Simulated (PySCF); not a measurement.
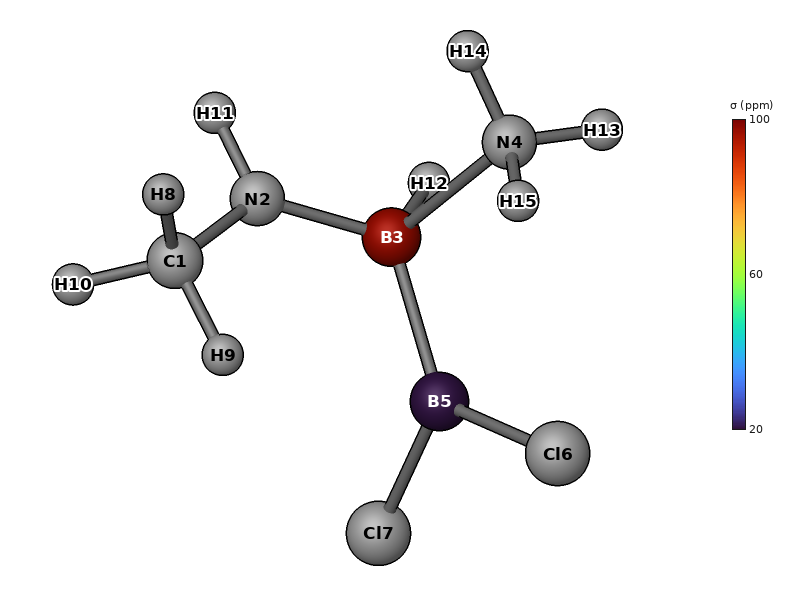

Atoms are coloured by their isotropic NMR shieldings (B only, the others grey). The computed structure is the end point of a GFN2-xTB optimisation. No frequency run is at hand to confirm it as a minimum. Method: GIAO PBE0/pcSseg-1 NMR shielding, non-relativistic, gas phase (PySCF 2.14.0).

Give the isotropic NMR shieldings of the B atoms atom by atom.

```csv
atom,σ (ppm)
B3,97.4
B5,20.5
```

The geometry is semi-empirical. Around B such bond lengths and angles can be off by a tenth of an ångström or more and by several degrees, and values that hang on the shape move with them.

Time and hardware: the PBE0/pcSseg-1 NMR shielding run behind this (15 atoms in its input) took 22 s of wall time on one thread of Arm Neoverse V2, with a peak memory of 0.78 GiB. The host was shared with other jobs.
